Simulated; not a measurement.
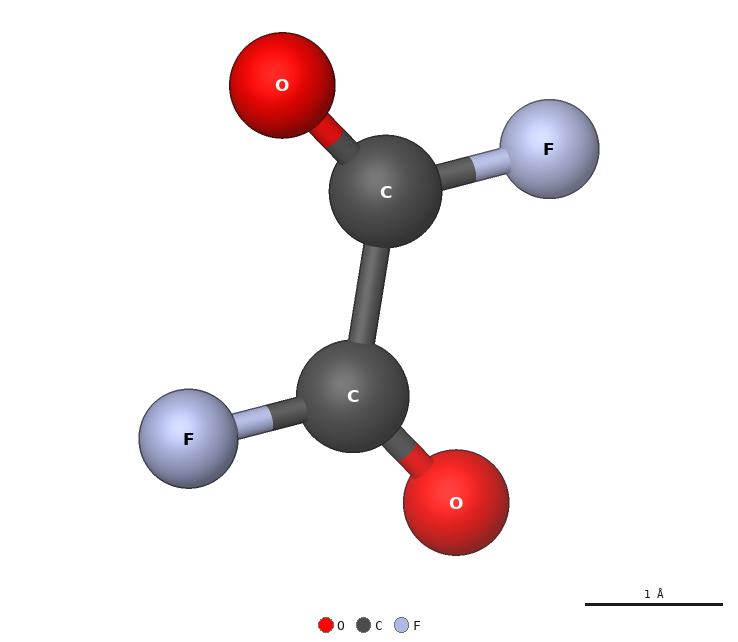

(Drawn from a calculation with the program.)

Rendered structure (ball-and-stick style).

Charge +1, doublet. Geometry: the geometry of the neutral molecule.

Identify the structure.

The species is C2F2O2(+). It is an open-shell species. All atoms lie on one plane. Coordination: 2 C trigonal planar.

Time and hardware: the PBE-D4/def2-TZVPP run behind this (6 atoms in its input) took 4.5 s (wall time) on 2 threads of AMD EPYC 7R13. The host was shared, so the time is rough. The program was a development build.
